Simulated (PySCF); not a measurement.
SnI (charge +1)

```xyz
2

Sn    0.0000    0.0000   -1.3482
I     0.0000    0.0000    1.2738
```

Core potentials replace the inner electrons of Sn and I.

Computed with PBE0/cc-pVDZ(-PP), non-relativistic Hamiltonian with scalar-relativistic core potentials where named, at a bond length of 2.622 Å in PySCF 2.14.0.

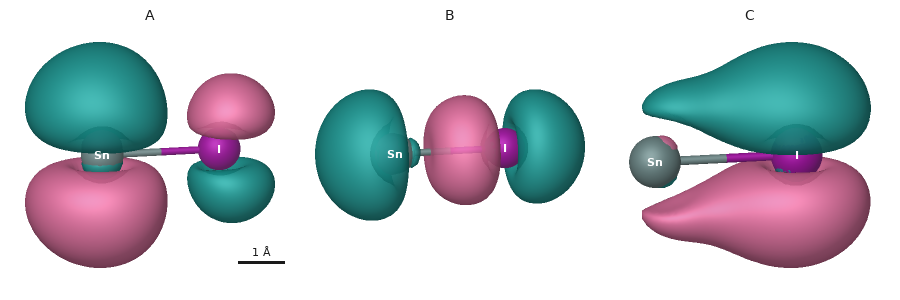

Figure 1. Three frontier orbitals, each drawn at the value that holds 80 % of its norm (teal and pink are the two phases), in no order; of a degenerate pair one member is drawn.

Q: Name the orbitals and rank them from lowest to highest energy.

A: Orbital B: σ, occupied, −13.83 eV; shared between the atoms (Sn 45 %, I 55 %).
Orbital C: π, occupied, −13.40 eV; mainly on I (90 %).
Orbital A: π, empty, −8.75 eV; mainly on Sn (90 %).

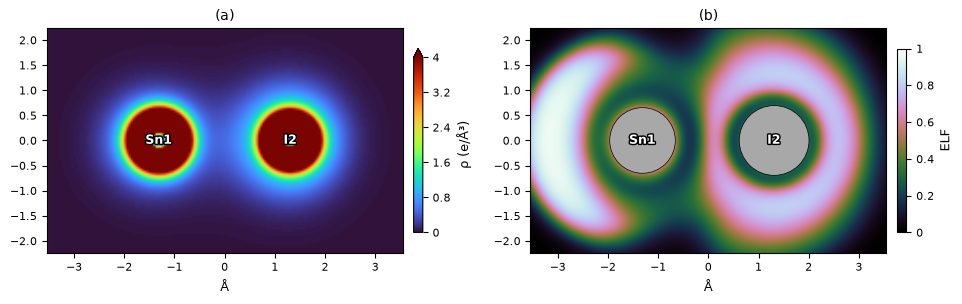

Figure 2. (a) electron density; (b) electron localisation function on a plane that holds the molecular axis. Grey discs cover the atomic cores in the ELF map.

Q: Read the bonding off the picture.

A: Atoms in the plane: Sn and I.
Sn–I (2.62 Å): the density is about 0.51 e/Å³ at the midpoint; the ELF peaks at about 0.65 in the valence shell of I, 1.2 Å from its nucleus, and drops to about 0.20 between the two atoms.
The ELF also peaks beside I2, away from the bonds: lone-pair regions.

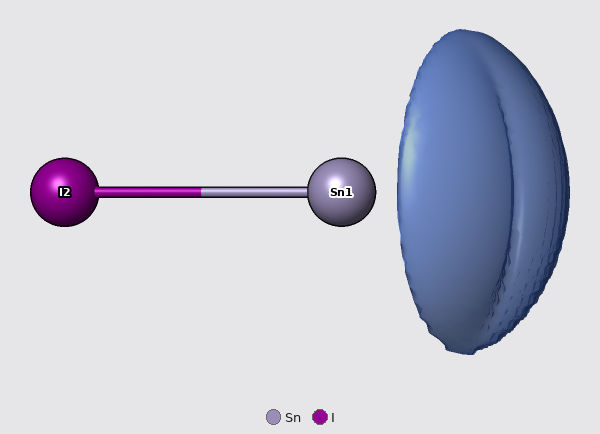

Figure 3. Isosurface of the electron localisation function at 0.85 (blue), seen from one side. Only the valence region is drawn (cores and ρ < 0.01 e/Å³ removed).

Q: Identify the bonds, lone pairs and shells in this picture.

A: The ELF exceeds this value in one lobe on Sn, pointing away from the bonds (lone pairs).
